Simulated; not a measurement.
**BClF3, charge −1: a pair, distance and angle**

How does the energy of BClF₃, charge −1 change over two coordinates at once? A grid of runs gives the map.

Computed with an electronic-structure code. Level: RKS B3LYP-D4/def2-SVPD.

## (1) The starting structure

5 atoms, charge -1, spin multiplicity 1.

Atoms are counted from 1 here; the program's logs count them from 0.

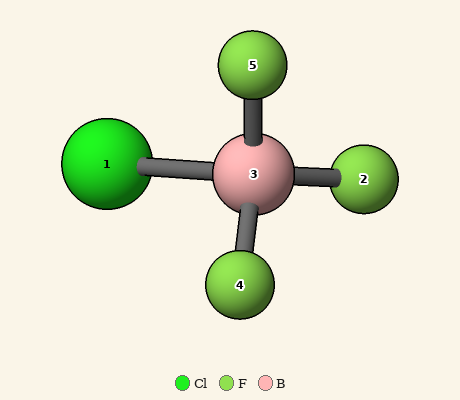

As it starts; colours as in the key; atoms are numbered from 1 in the order of the file.

As a file:

```xyz
5
BClF3
Cl   -0.1653   -0.0858   -1.8185
F    -0.6271    1.1788    0.5685
B     0.0123    0.0064    0.1351
F     1.3825    0.0351    0.4398
F    -0.6024   -1.1345    0.6753
```

This geometry comes from a loose relaxation at PBE in a small basis, which is not shown.

## (2) Relaxing the molecule

Contents of input.yaml:

```yaml
crystal:
  periodic: [false, false, false]
  atoms:
    - { symbol: Cl, position_ang: [-0.165253, -0.085791, -1.818549] }
    - { symbol: F, position_ang: [-0.627125, 1.178752, 0.568463] }
    - { symbol: B, position_ang: [0.012269, 0.006372, 0.135067] }
    - { symbol: F, position_ang: [1.382475, 0.035119, 0.439787] }
    - { symbol: F, position_ang: [-0.602366, -1.134452, 0.675332] }
total_charge: -1
basis:
  gaussian: { orbitals: def2-SVPD }
hamiltonian:
  xc: { name: B3LYP }
  dispersion: d4
output:
  forces: true
relax:
  f_tol: 0.003
  max_steps: 120
```

Started as:

```console
> dft run input.yaml --threads 1 --pin off --max-ram 2560MiB --backend cpu --events-out ev --progress --plain --runs-dir out
```

Log (excerpt; [...] marks lines left out):

```text
Warning: RAYON_NUM_THREADS=1 ignored (pool sized by the plan → 1); use --threads N
[...]
Functional definition: B3LYP
[...]
990 factors; their error is unknown
[...]
mean field -21348.45329766 eV, -784.5411881877 hartree, gradient 2.1e-5 eV, S^2 0.000000; 0 other end points of the search recorded, 0 dependent functions left out
[...]
reference -21348.45353130 eV, -784.5411967738 hartree; 25, 25 occupied and 91, 91 virtual orbitals, 990 factors
relax step   1: F+E_penalty+E_count = -21348.61750194 eV  Δ(F+E_penalty+E_count) = +0.000e0 eV  max|allowed force component| = 3.926e-1 eV/Å  Δτ_max = 0.0000 Å  (26 SCF iters, accepted)
[...]
relax step   5: F+E_penalty+E_count = -21348.62386582 eV  Δ(F+E_penalty+E_count) = +4.543e-4 eV  max|allowed force component| = 1.167e-1 eV/Å  Δτ_max = 0.0073 Å  (30 SCF iters, rejected (line search))
[...]
relax step   6: F+E_penalty+E_count = -21348.62442957 eV  Δ(F+E_penalty+E_count) = -1.094e-4 eV  max|allowed force component| = 5.630e-4 eV/Å  Δτ_max = 0.0029 Å  (30 SCF iters, accepted)
990 factors; their error is unknown
[...]
mean field -21348.46002634 eV, -784.5414354619 hartree, gradient 1.3e-5 eV, S^2 0.000000; 1 other end points of the search recorded, 0 dependent functions left out
[...]
reference -21348.46025979 eV, -784.5414440411 hartree; 25, 25 occupied and 91, 91 virtual orbitals, 990 factors
Total energy: -21348.62466303 eV, -784.5474857487 hartree
Atom 0 at    -0.165474    -0.085902    -1.820888 Å, force    -0.000041    -0.000022    -0.000468 eV/Å
Atom 1 at    -0.621837     1.169587     0.567475 Å, force    -0.000018     0.000024    -0.000031 eV/Å
Atom 2 at     0.012738     0.006613     0.140182 Å, force     0.000049     0.000027     0.000563 eV/Å
Atom 3 at     1.371846     0.035007     0.439833 Å, force     0.000027    -0.000001    -0.000036 eV/Å
Atom 4 at    -0.597274    -1.125306     0.673498 Å, force    -0.000018    -0.000027    -0.000028 eV/Å
Dipole moment:     0.007260     0.003768     0.079872 e Å
```

Run time: 28 s. Hardware: 1 thread of Arm Neoverse V1, shared host; peak memory 0.23 GiB.

Step by step:

```tsv
step	energy from step 1 (eV)	largest force component (eV/Å)
1	0.0000	0.3926
2	-0.0051	0.1993
3	-0.0067	0.0657
4	-0.0068	0.0459
5	-0.0064	0.1167
6	-0.0069	0.0006
```

Close pairs (by a distance rule), those that changed most:

```tsv
bond	before (Å)	after (Å)	change (Å)
B3–F4	1.404	1.392	-0.012
B3–F5	1.404	1.392	-0.012
F2–B3	1.404	1.392	-0.012
Cl1–B3	1.964	1.971	+0.007
```

## (3) Reference: BF3 by itself, as typed

Contents of input.yaml:

```yaml
crystal:
  periodic: [false, false, false]
  atoms:
    - { symbol: F, position_ang: [-0.621837, 1.169587, 0.567475] }
    - { symbol: B, position_ang: [0.012738, 0.006613, 0.140182] }
    - { symbol: F, position_ang: [1.371846, 0.035007, 0.439833] }
    - { symbol: F, position_ang: [-0.597274, -1.125306, 0.673498] }
basis:
  gaussian: { orbitals: def2-SVPD }
hamiltonian:
  xc: { name: B3LYP }
  dispersion: d4
output:
  forces: true
```

Started as:

```console
> dft run input.yaml --threads 1 --pin off --max-ram 2560MiB --backend cpu --events-out ev --progress --plain --runs-dir out
```

Log (excerpt; [...] marks lines left out):

```text
Warning: RAYON_NUM_THREADS=1 ignored (pool sized by the plan → 1); use --threads N
[...]
[... 1 set-up line as earlier in the session ...]
[...]
714 factors; their error is unknown
[...]
mean field -8824.07287954 eV, -324.2786971515 hartree, gradient 7.4e-5 eV, S^2 0.000000; 0 other end points of the search recorded, 0 dependent functions left out
[...]
reference -8824.07310692 eV, -324.2787055079 hartree; 16, 16 occupied and 73, 73 virtual orbitals, 714 factors
Total energy: -8824.13853859 eV, -324.2811100772 hartree
Atom 0 at    -0.621837     1.169587     0.567475 Å, force     0.611651    -1.544572    -2.514900 eV/Å
Atom 1 at     0.012738     0.006613     0.140182 Å, force     0.683095     0.354572     7.517768 eV/Å
Atom 2 at     1.371846     0.035007     0.439833 Å, force    -1.875864    -0.128962    -2.355640 eV/Å
Atom 3 at    -0.597274    -1.125306     0.673498 Å, force     0.581118     1.318962    -2.647228 eV/Å
Dipole moment:    -0.037482    -0.019457    -0.412487 e Å
```

Wall time 2.5 s (1 thread of Arm Neoverse V1, shared host); peak memory 0.13 GiB.

## (4) The part Cl− alone, at the geometry typed

Contents of input.yaml:

```yaml
crystal:
  periodic: [false, false, false]
  atoms:
    - { symbol: Cl, position_ang: [-0.165474, -0.085902, -1.820888] }
total_charge: -1
basis:
  gaussian: { orbitals: def2-SVPD }
hamiltonian:
  xc: { name: B3LYP }
```

Started as:

```console
> dft run input.yaml --threads 1 --pin off --max-ram 2560MiB --backend cpu --events-out ev --progress --plain --runs-dir out
```

Log:

```text
Warning: RAYON_NUM_THREADS=1 ignored (pool sized by the plan → 1); use --threads N
Engine: dft, aarch64-unknown-linux-gnu
[... 1 set-up line as earlier in the session ...]
  parameter a0 = 0.2
  parameter ax = 0.72
  parameter ac = 0.81
  exchange = (1 - a0 - ax)*slater_x + ax*b88_x + a0*exact_x
  correlation = (1 - ac)*vwn_rpa_c + ac*lyp_c
234 factors; their error is unknown
mean field evaluation 1: about -12518.2240 eV, gradient 3.3e1 eV
mean field evaluation 2: about -12517.7322 eV, gradient 3.7e1 eV
mean field evaluation 4: about -12521.3749 eV, gradient 2.9e-1 eV
mean field evaluation 8: about -12521.4369 eV, gradient 1.0e-5 eV
mean field -12521.43685553 eV, -460.1543171061 hartree, gradient 9.8e-6 eV, S^2 0.000000; 0 other end points of the search recorded, 0 dependent functions left out
reference -12521.43698658 eV, -460.1543219219 hartree; 9, 9 occupied and 18, 18 virtual orbitals, 234 factors
Total energy: -12521.43698658 eV, -460.1543219219 hartree
```

It took 0.2 s on 1 thread of Arm Neoverse V1, shared host; peak memory 0.061 GiB.

## (5) Setting up the map

- distance B3···Cl1: 13 values from 1.656 to 4.256 Å
- turn of Cl1 about B3: 13 values from −120 to 120 °

Nothing else is relaxed (both partners rigid). Energies count from the ion and the molecule far apart, frozen as in the relaxed pair, each in its own basis (no counterpoise correction). Points are written as (first, second).

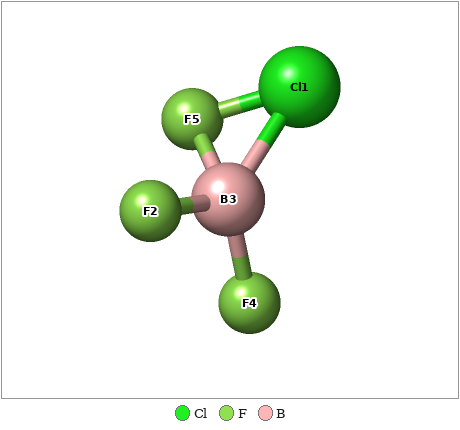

The geometry at (1.736 Å, 60°).

Below, 3 of the grid's runs; all are launched alike.

## (6) Point (2.029 Å, 0°)

Contents of input.yaml:

```yaml
crystal:
  periodic: [false, false, false]
  atoms:
    - { symbol: Cl, position_ang: [-0.170688, -0.088608, -1.878265] }
    - { symbol: F, position_ang: [-0.621837, 1.169587, 0.567475] }
    - { symbol: B, position_ang: [0.012738, 0.006613, 0.140182] }
    - { symbol: F, position_ang: [1.371846, 0.035007, 0.439833] }
    - { symbol: F, position_ang: [-0.597274, -1.125306, 0.673498] }
total_charge: -1
basis:
  gaussian: { orbitals: def2-SVPD }
hamiltonian:
  xc: { name: B3LYP }
  dispersion: d4
output:
  forces: true
```

Started as:

```console
> dft run input.yaml --threads 1 --pin off --max-ram 2560MiB --backend cpu --events-out ev --progress --plain --runs-dir out
```

Log (excerpt; [...] marks lines left out):

```text
Warning: RAYON_NUM_THREADS=1 ignored (pool sized by the plan → 1); use --threads N
[...]
[... 1 set-up line as earlier in the session ...]
[...]
990 factors; their error is unknown
[...]
mean field -21348.44581213 eV, -784.5409130996 hartree, gradient 2.8e-5 eV, S^2 0.000000; 0 other end points of the search recorded, 0 dependent functions left out
[...]
reference -21348.44604653 eV, -784.5409217133 hartree; 25, 25 occupied and 91, 91 virtual orbitals, 990 factors
Total energy: -21348.60910914 eV, -784.5469141540 hartree
Atom 0 at    -0.170688    -0.088608    -1.878265 Å, force     0.046617     0.024200     0.513005 eV/Å
Atom 1 at    -0.621837     1.169587     0.567475 Å, force     0.043163    -0.104343    -0.154394 eV/Å
Atom 2 at     0.012738     0.006613     0.140182 Å, force    -0.004707    -0.002437    -0.051666 eV/Å
Atom 3 at     1.371846     0.035007     0.439833 Å, force    -0.126150    -0.007982    -0.143546 eV/Å
Atom 4 at    -0.597274    -1.125306     0.673498 Å, force     0.041077     0.090562    -0.163399 eV/Å
Dipole moment:     0.011490     0.005963     0.126412 e Å
```

Wall time 3.9 s (1 thread of Arm Neoverse V1, shared host); peak memory 0.22 GiB.

Energy on the map's scale: −3.0 eV.

## (7) The run at (1.736 Å, 60°)

input.yaml, as its differences from that of step 6:

```diff
@@ -3,3 +3,3 @@
   atoms:
-    - { symbol: Cl, position_ang: [-0.170688, -0.088608, -1.878265] }
+    - { symbol: Cl, position_ang: [-0.500346, -1.469354, -0.616099] }
     - { symbol: F, position_ang: [-0.621837, 1.169587, 0.567475] }
```

Started as:

```console
> dft run input.yaml --threads 1 --pin off --max-ram 2560MiB --backend cpu --events-out ev --progress --plain --runs-dir out
```

Log (excerpt; [...] marks lines left out):

```text
Warning: RAYON_NUM_THREADS=1 ignored (pool sized by the plan → 1); use --threads N
[...]
[... 1 set-up line as earlier in the session ...]
[...]
990 factors; their error is unknown
[...]
mean field -21331.88925276 eV, -783.9324707651 hartree, gradient 2.6e-5 eV, S^2 0.000000; 0 other end points of the search recorded, 0 dependent functions left out
[...]
reference -21331.88945941 eV, -783.9324783592 hartree; 25, 25 occupied and 91, 91 virtual orbitals, 990 factors
Total energy: -21332.05859037 eV, -783.9386938073 hartree
Atom 0 at    -0.500346    -1.469354    -0.616099 Å, force     0.937763   -12.692701   -36.747655 eV/Å
Atom 1 at    -0.621837     1.169587     0.567475 Å, force     0.173796    -0.436972    -0.202200 eV/Å
Atom 2 at     0.012738     0.006613     0.140182 Å, force     3.621542     7.297278    -0.002872 eV/Å
Atom 3 at     1.371846     0.035007     0.439833 Å, force    -0.387714     0.250747     0.248878 eV/Å
Atom 4 at    -0.597274    -1.125306     0.673498 Å, force    -4.345387     5.581648    36.703849 eV/Å
Dipole moment:     0.128896     0.338925     0.110604 e Å
```

Wall time 4.5 s (1 thread of Arm Neoverse V1, shared host); peak memory 0.22 GiB.

That is 13.5 eV from the zero.

## (8) Grid point (3.958 Å, 0°)

input.yaml, as its differences from that of step 7:

```diff
@@ -3,3 +3,3 @@
   atoms:
-    - { symbol: Cl, position_ang: [-0.500346, -1.469354, -0.616099] }
+    - { symbol: Cl, position_ang: [-0.345075, -0.179137, -3.797232] }
     - { symbol: F, position_ang: [-0.621837, 1.169587, 0.567475] }
```

Started as:

```console
> dft run input.yaml --threads 1 --pin off --max-ram 2560MiB --backend cpu --events-out ev --progress --plain --runs-dir out
```

Log (excerpt; [...] marks lines left out):

```text
Warning: RAYON_NUM_THREADS=1 ignored (pool sized by the plan → 1); use --threads N
[...]
[... 1 set-up line as earlier in the session ...]
[...]
990 factors; their error is unknown
[...]
mean field -21346.27586767 eV, -784.4611691115 hartree, gradient 4.3e-6 eV, S^2 0.000000; 0 other end points of the search recorded, 0 dependent functions left out
[...]
reference -21346.27613468 eV, -784.4611789239 hartree; 25, 25 occupied and 91, 91 virtual orbitals, 990 factors
Total energy: -21346.37627000 eV, -784.4648588289 hartree
Atom 0 at    -0.345075    -0.179137    -3.797232 Å, force     0.049481     0.025661     0.544350 eV/Å
Atom 1 at    -0.621837     1.169587     0.567475 Å, force     0.520210    -1.282420    -1.983820 eV/Å
Atom 2 at     0.012738     0.006613     0.140182 Å, force     0.489258     0.254009     5.384770 eV/Å
Atom 3 at     1.371846     0.035007     0.439833 Å, force    -1.553616    -0.102157    -1.851111 eV/Å
Atom 4 at    -0.597274    -1.125306     0.673498 Å, force     0.494668     1.104907    -2.094188 eV/Å
Dipole moment:     0.166229     0.086294     1.829185 e Å
```

Wall time 4 s (1 thread of Arm Neoverse V1, shared host); peak memory 0.21 GiB.

That is −0.8 eV from the zero.

## (9) Energy over the grid

154 points were computed, and 15 have no value (skipped by design, atoms too close, or no result). Energies in eV, from the ion and the molecule far apart, frozen as in the relaxed pair, each in its own basis (no counterpoise correction):

```
turn of Cl1 about B3 (°) ↓, distance B3···Cl1 (Å) →  1.656  1.736  1.868  2.029  2.214  2.419  2.641  2.878  3.130  3.394  3.670  3.958  4.256
                                                120      –      –      –      –      –   20.3   10.7    5.8    2.7    1.1    0.4    0.1    0.0
                                                100      –      –      –      –      –      –   12.0    6.9    3.5    1.5    0.6    0.2    0.1
                                                 80      –      –      –      –   16.1   10.3    6.8    3.9    1.9    0.7    0.2    0.0   −0.1
                                                 60   15.8   13.5   10.4    7.6    5.1    3.0    1.4    0.4   −0.1   −0.3   −0.3   −0.3   −0.3
                                                 40    3.3    2.2    0.9    0.0   −0.7   −1.0   −1.1   −1.1   −1.0   −0.8   −0.7   −0.6   −0.5
                                                 20   −1.2   −1.8   −2.3   −2.5   −2.4   −2.2   −1.9   −1.6   −1.4   −1.1   −0.9   −0.7   −0.6
                                                  0   −2.2   −2.6   −3.0   −3.0   −2.8   −2.5   −2.2   −1.8   −1.5   −1.2   −1.0   −0.8   −0.7
                                                −20   −1.4   −1.9   −2.4   −2.6   −2.5   −2.3   −2.0   −1.7   −1.4   −1.1   −0.9   −0.7   −0.6
                                                −40    1.2    0.4   −0.6   −1.2   −1.4   −1.5   −1.4   −1.3   −1.1   −0.9   −0.7   −0.6   −0.5
                                                −60    6.8    5.4    3.5    1.9    0.8    0.0   −0.4   −0.6   −0.6   −0.5   −0.5   −0.4   −0.3
                                                −80   15.1   12.8    9.8    6.9    4.4    2.5    1.2    0.4    0.0   −0.1   −0.2   −0.2   −0.2
                                               −100   23.9   20.3   15.6   11.3    7.8    4.8    2.7    1.3    0.5    0.2    0.0    0.0   −0.1
                                               −120   28.6   24.3   18.5   13.3    8.9    5.4    3.0    1.4    0.6    0.2    0.1    0.0    0.0
```

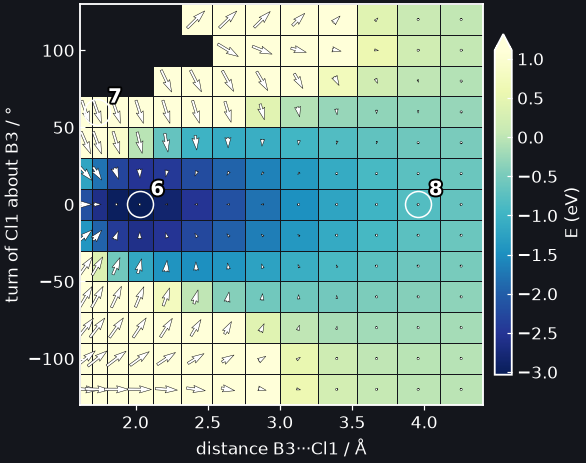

The map; numbers mark the steps of this session that print a point's run. The picture shows one coloured cell a grid point, arrows along the force (downhill), longer where it is stronger, one colour for all values above the top of the scale, blanks where no value was computed.

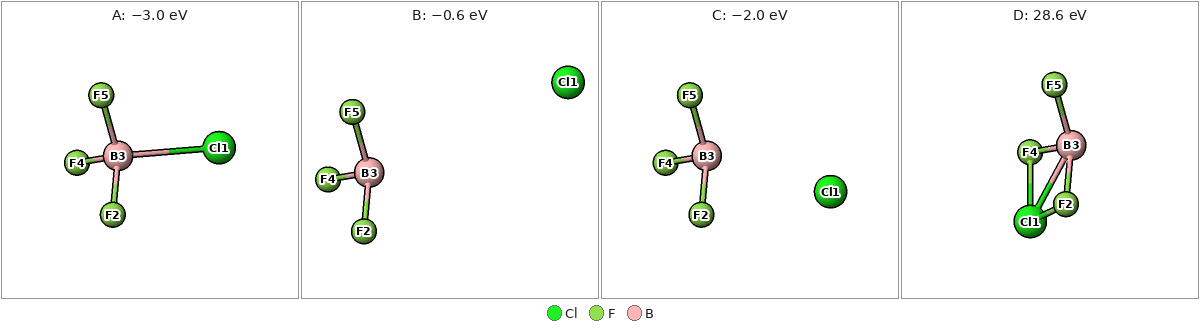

Structures on the grid, at one scale: A at (2.029 Å, 0°); B at (4.256 Å, 20°); C at (2.641 Å, −20°); D at (1.656 Å, −120°).

The largest force on an atom (eV/Å) at each point:

| turn of Cl1 about B3 (°) ↓, distance B3···Cl1 (Å) → | 1.656 | 1.736 | 1.868 | 2.029 | 2.214 | 2.419 | 2.641 | 2.878 | 3.130 | 3.394 | 3.670 | 3.958 | 4.256 |
| --- | --- | --- | --- | --- | --- | --- | --- | --- | --- | --- | --- | --- | --- |
| 120 | – | – | – | – | – | 71 | 29 | 16 | 9 | 6 | 6 | 7 | 7 |
| 100 | – | – | – | – | – | – | 30 | 17 | 10 | 6 | 7 | 7 | 7 |
| 80 | – | – | – | – | 49 | 23 | 15 | 11 | 7 | 7 | 7 | 7 | 7 |
| 60 | 47 | 39 | 29 | 22 | 17 | 13 | 8 | 6 | 6 | 6 | 7 | 7 | 7 |
| 40 | 20 | 16 | 12 | 9 | 5 | 4 | 4 | 5 | 5 | 5 | 6 | 6 | 6 |
| 20 | 9 | 6 | 3 | 2 | 2 | 2 | 3 | 4 | 4 | 5 | 5 | 6 | 6 |
| 0 | 7 | 4 | 1 | 1 | 1 | 2 | 2 | 3 | 4 | 4 | 5 | 5 | 6 |
| −20 | 9 | 6 | 3 | 2 | 2 | 2 | 3 | 3 | 4 | 5 | 5 | 6 | 6 |
| −40 | 14 | 11 | 7 | 4 | 3 | 4 | 4 | 5 | 5 | 5 | 6 | 6 | 6 |
| −60 | 25 | 21 | 15 | 10 | 7 | 5 | 5 | 6 | 6 | 6 | 6 | 7 | 7 |
| −80 | 36 | 30 | 24 | 18 | 14 | 9 | 6 | 7 | 7 | 7 | 7 | 7 | 7 |
| −100 | 58 | 48 | 35 | 25 | 18 | 13 | 8 | 6 | 7 | 7 | 7 | 7 | 7 |
| −120 | 66 | 56 | 41 | 29 | 21 | 15 | 9 | 6 | 6 | 7 | 7 | 7 | 7 |

## (10) What came out

```
                                            quantity                                                               value
                                        lowest point                                              (2.029 Å, 0°), −3.0 eV
highest computed point (blank points may lie higher)                          (1.656 Å, −120°), 31.6 eV above the lowest
                     largest force on an atom (eV/Å)  1 at (2.029 Å, 0°) to 71 at (2.419 Å, 120°); 1 at the lowest point
                             time for the whole task                                     12 min on 1 thread, shared host
```

The lowest computed point is at (2.029 Å, 0°), −3.0 eV from the ion and the molecule far apart, frozen as in the relaxed pair, each in its own basis (no counterpoise correction). The grid is coarse, so the lowest point of the scanned range may lie between grid points; coordinates that were held can hide deeper minima. The highest computed point, (1.656 Å, −120°), lies 31.6 eV above the lowest. Between some neighbouring points the energy changes steeply, from close contacts of the rigid frames or a change of state; the map doesn't tell which. No counterpoise correction was made, so wells between separate parts tend to come out somewhat too deep.
